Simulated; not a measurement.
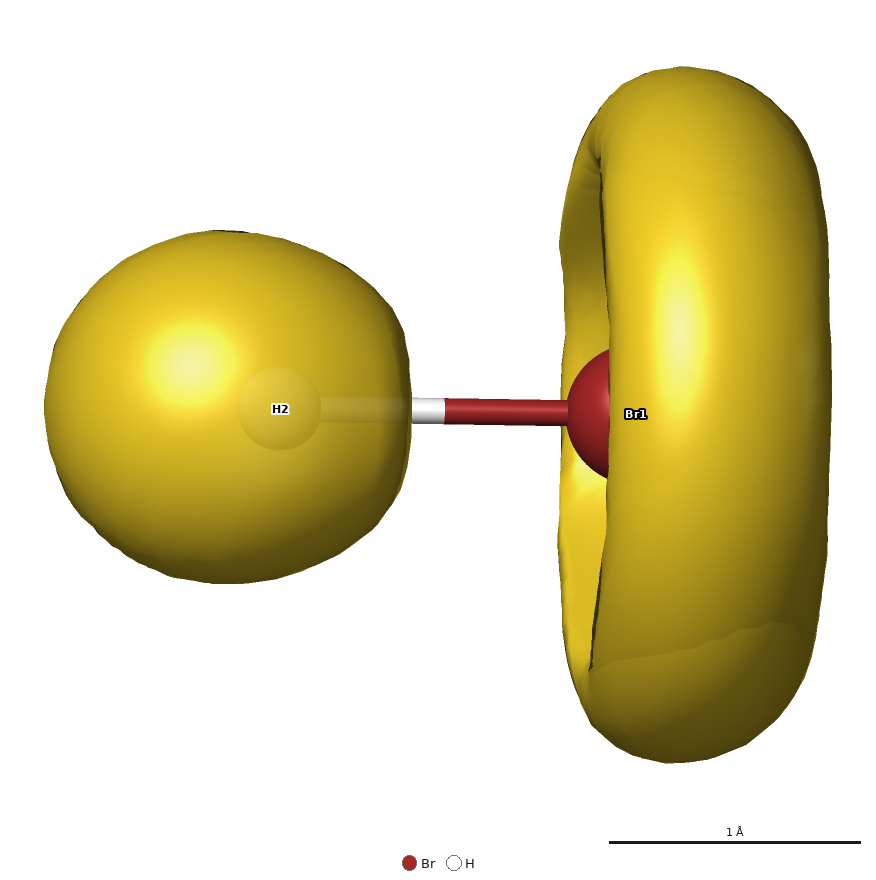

The picture shows: HBr. Isosurface of the ELF at 0.85 (yellow), seen from one side. Only the valence region is drawn (cores and ρ < 0.01 e/Å³ removed).

Geometry: PBE0-D4/def2-TZVP.

Theory: RKS PBE0-D4/def2-TZVPPD.

```xyz
2

Br   -0.8040   -0.0161    2.0209
H    -0.4172   -0.2739    0.6725
```

### Where are the electrons localised?

The ELF exceeds this value in one region around a hydrogen nucleus and one ring or bowl of non-bonding electrons around Br.

Values along some short contacts:
Br–H (1.43 Å): the ELF climbs to about 1 towards the hydrogen, as it does in any bond to H.

Time and hardware: the PBE0-D4/def2-TZVPPD run behind this (2 atoms in its input) took 0.45 s of wall time on 2 threads (processor not recorded). The program was a development build.
